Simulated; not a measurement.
# Zone-centre vibrations of SnO₂

SnO₂, trigonal, space group P3̄m1 (No. 164); a = 3.181 Å and c = 4.457 Å. Zone-centre modes computed with LDA by linear response, at the computed lattice constants. Each line is drawn with a width of 12 cm⁻¹, chosen for the plot; the lines are those of transverse modes, and the longitudinal ones of polar modes lie higher.

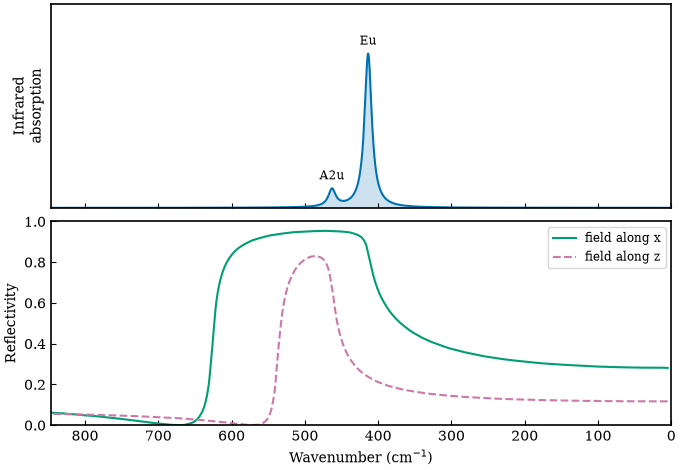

## Exercises

1. At which wavenumber is the strongest infrared line?
2. How many lines does the infrared spectrum show, counting those above 3 % of the strongest?

## Answers

1. 413.7 cm⁻¹.
2. Two, although there are 6 optical modes at the zone centre.

With the field along x more than 80 % of the light is reflected from about 410 to 605 cm⁻¹: the reststrahlen band. The reflectivity treats each mode as an oscillator whose damping is assumed to be 2 % of its frequency.

This is a hypothetical crystal: its structure was drawn up for calculations, not measured.

Measured cost: 51 s on 4 threads of Intel Xeon Platinum 8375C at 2.90GHz (Ice Lake), shared host (DFPT phonons, LDA, SnO2, 3 atoms, k-mesh 9×9×6, cutoff 979.6 eV).
